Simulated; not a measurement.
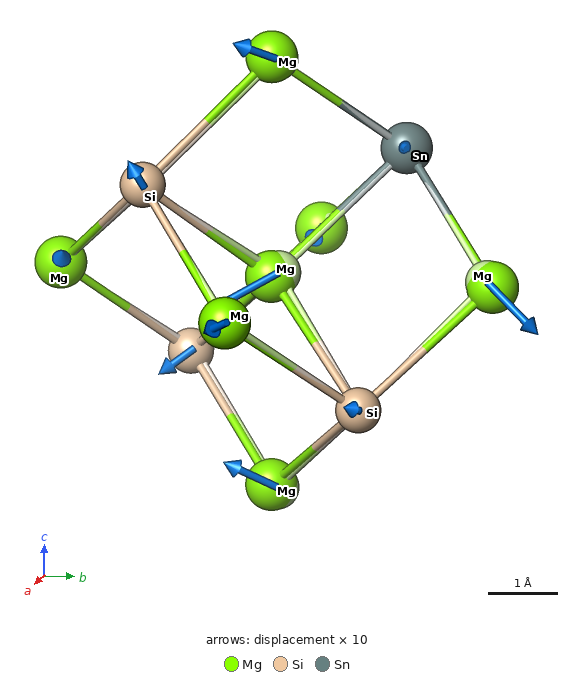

This is a relaxation of solid Mg64Si28Sn4 (a generated structure). The starting structure is drawn faded, the final one solid; blue arrows show the displacements, 10 times their true length.

Style: ball-and-stick. Shown: the atoms within 4.2 Å of the atom that moves most (axes of the cell of the calculation), slightly off an axis.

The calculation used DFT, PBEsol, PAW, plane waves. (plane-wave cutoff 420 eV; k-point mesh 1 × 1 × 1; mesh shifted by (0.25, 0.25, 0.25); no spin polarisation; cell relaxed at fixed shape; force threshold 0.03 eV/Å; at most 80 steps)

### Describe the change and its energy.

The atom that moves furthest relative to the cell is a Mg atom (0.13 Å along [1 −2 −1]). By element the largest moves are Mg 0.13 Å, Si 0.09 Å, Sn 0.05 Å. Cell: a = b = c 12.750 → 12.759 Å (+0.1 %). Volume +0.2 %. Among the contacts that change: Mg–Sn 2.720 → 2.845 Å, Mg–Sn 2.771 → 2.848 Å, Mg–Si 2.701 → 2.754 Å, Mg–Si 2.811 → 2.759 Å. Bond angles that change, for instance: Si–Mg–Si 107.5° → 110.3°, Si–Mg–Sn 110.3° → 107.8°, Si–Mg–Sn 110.6° → 108.3°. The space group (tolerance 0.01 Å) goes from P1 (No. 1) to Amm2 (No. 38). The energy falls by 12.3 meV per atom in 4 geometry steps. The largest force component goes from 0.62 to 0.0065 eV/Å. The pressure goes from 0.28 to −0.01 GPa.

Run time: the run behind this (96 atoms in its input) took 32 s of wall time on one NVIDIA H100 GPU, with 4 threads of AMD EPYC 7R13. Launch command: `dft run in.yaml --threads 4 --pin off --max-ram 61750MiB --runs-dir r --events-out ev --progress --plain --backend cuda --devices 0, --max-vram 37GiB`. The host was shared with other jobs. The program was a development build.
